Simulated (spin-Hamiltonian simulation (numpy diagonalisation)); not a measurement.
# Ni²⁺: spin levels against field

Levels of a spin Hamiltonian for Ni²⁺ with the field along z. Spin S = 1; g = 2.2474; no zero-field splitting.

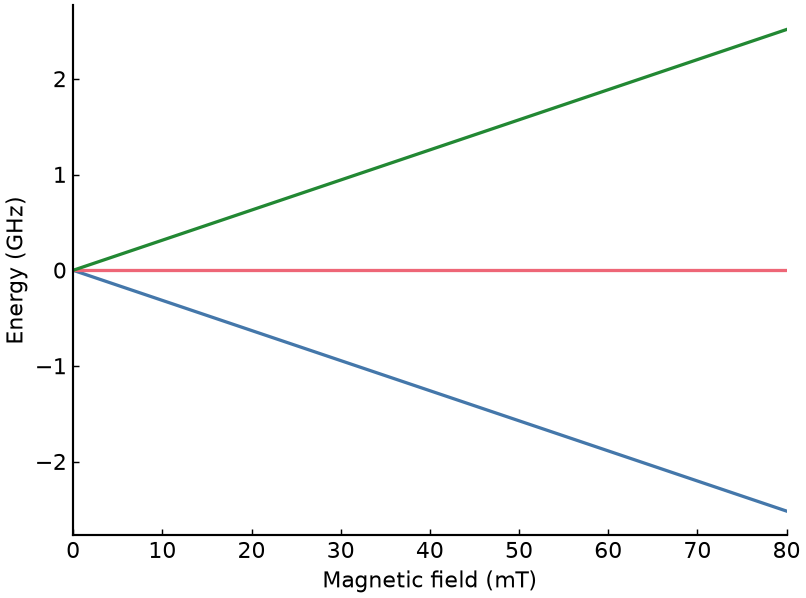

The diagram has 3 levels: 2S + 1 = 3 for the electron spin; the nucleus is left out. At zero field they coincide.

Values given without a source come from calculations.
